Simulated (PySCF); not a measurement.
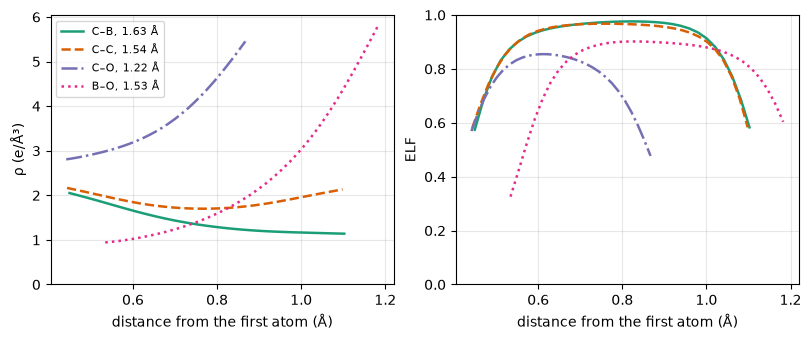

Figure 1: C₄H₆BO₄ (SMILES C[B-]1(C)OC(=O)C(=O)O1) (charge −1). Total electron density and electron localisation function along straight lines between neighbouring atoms. The curves leave out the atomic cores.

Geometry: GFN2-xTB.

All numbers below come from PySCF, PBE0/pcSseg-1, SCF density, gas phase, non-relativistic.

```xyz
15

C    -0.7103   -0.2841    1.6325
B    -0.2628    0.0522    0.0983
C    -1.4490    0.7094   -0.8117
O     0.2835   -1.2030   -0.5760
C     1.5327   -1.0489   -0.8908
O     2.2339   -1.8789   -1.4390
C     1.9770    0.3603   -0.4520
O     3.0891    0.8335   -0.5947
O     0.9647    0.9589    0.0959
H    -1.5363   -0.9916    1.6517
H     0.1096   -0.7192    2.2013
H    -1.0305    0.6162    2.1525
H    -1.7956    1.6471   -0.3826
H    -1.1075    0.9166   -1.8244
H    -2.3031    0.0394   -0.8828
```

**Compare the contacts.**

C–B (1.63 Å): ρ is about 1.3 e/Å³ halfway; the ELF peaks at about 1 between the atoms: localised, covalent bonding.
C–C (1.54 Å): the density is about 1.7 e/Å³ at the midpoint; the ELF peaks at about 0.95 between the atoms; a covalent bond.
C–O (1.22 Å): the density is about 3.2 e/Å³ at the midpoint; the ELF peaks at about 0.85 between the atoms: a short, multiple covalent bond.
B–O (1.53 Å): ρ is about 1.4 e/Å³ halfway; the ELF peaks at about 0.90 between the atoms: a polar covalent bond.

Run time: the PBE0/pcSseg-1 NMR shielding run behind this (15 atoms in its input) took 1.7 min (wall time) on one thread (processor not recorded).
